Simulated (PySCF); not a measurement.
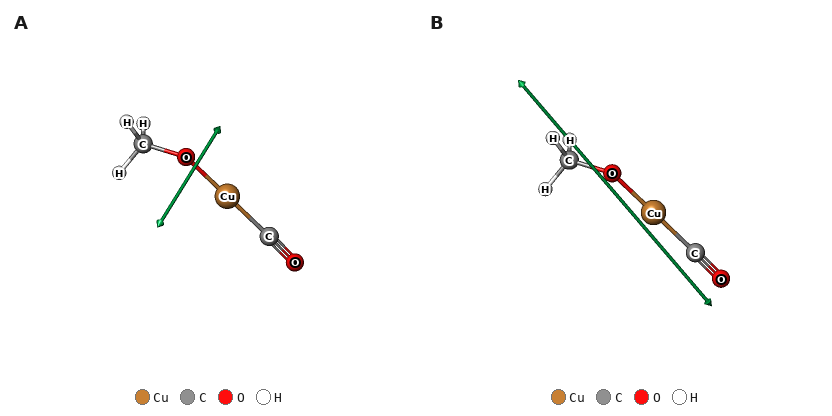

The double arrows show the directions of two transition dipoles from the ground state (lengths mean nothing). Charge 0, singlet. The computed structure is the end point of a PBE0-D3(BJ)/def2-SVP optimisation. No frequency run is at hand to confirm it as a minimum. Method: TDDFT ωB97X-D/def2-SVPD, vertical, gas phase, core orbitals frozen in the response (PySCF 2.14.0).

### One belongs to singlet state 4 and one to singlet state 11. Which is which?

A: state 11, 5.62 eV (221 nm), oscillator strength 0.017, mainly HOMO → LUMO+2 (weight 0.66).
B: state 4, 4.21 eV (294 nm), oscillator strength 0.11, of mixed character, with the largest part HOMO → LUMO+1 (weight 0.46).

Time and hardware: the TDDFT wB97X-D/def2-SVPD run behind this (8 atoms in its input) needed 72 s (wall time) on one thread of Intel Xeon at 2.5 GHz, with a peak memory of 0.67 GiB. The host was shared, so the time is rough.
